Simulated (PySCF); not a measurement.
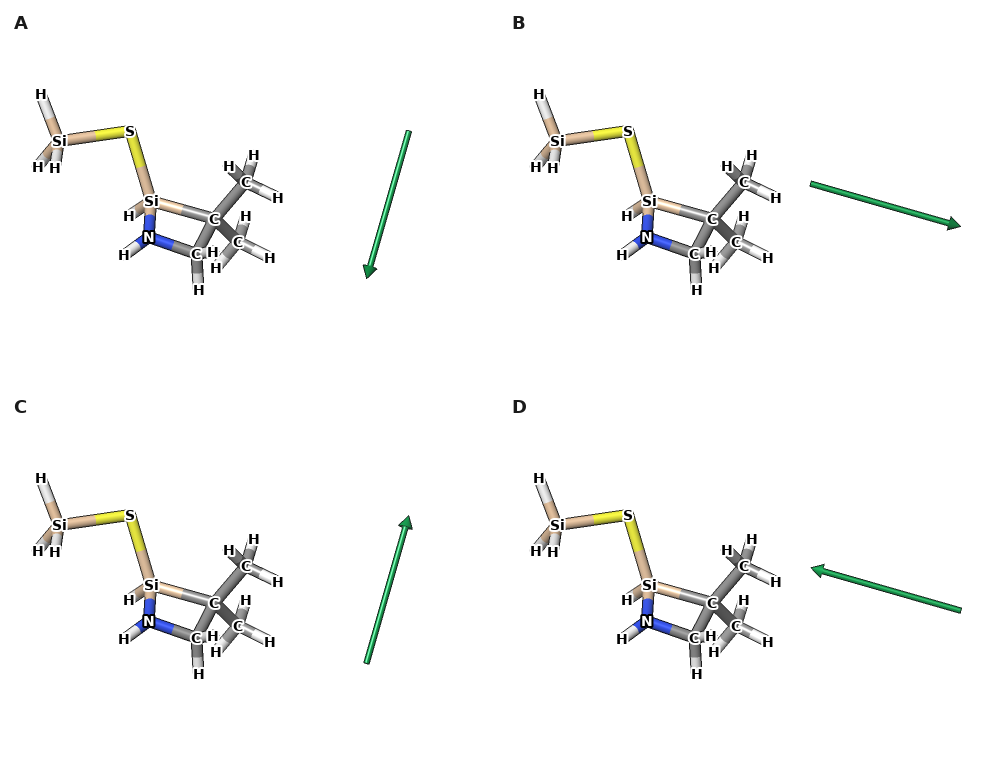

The same molecule four times, each with an arrow. The geometry was computed by an optimisation with GFN2-xTB. No frequency run is at hand to confirm it as a minimum. Method: PBE0/pcSseg-1, gas phase (PySCF 2.14.0).

> Which arrow points along the dipole moment, from the negative to the positive end?

A. The dipole moment is 1.98 D.

The geometry is semi-empirical. Around Si such bond lengths and angles can be off by a tenth of an ångström or more and by several degrees, and values that hang on the shape move with them.

Cost: the PBE0/pcSseg-1 NMR shielding run behind this (21 atoms in its input) took 78 s (wall time) on one thread of Arm Neoverse N1, with a peak memory of 1.1 GiB. The host was shared, so the time is rough.
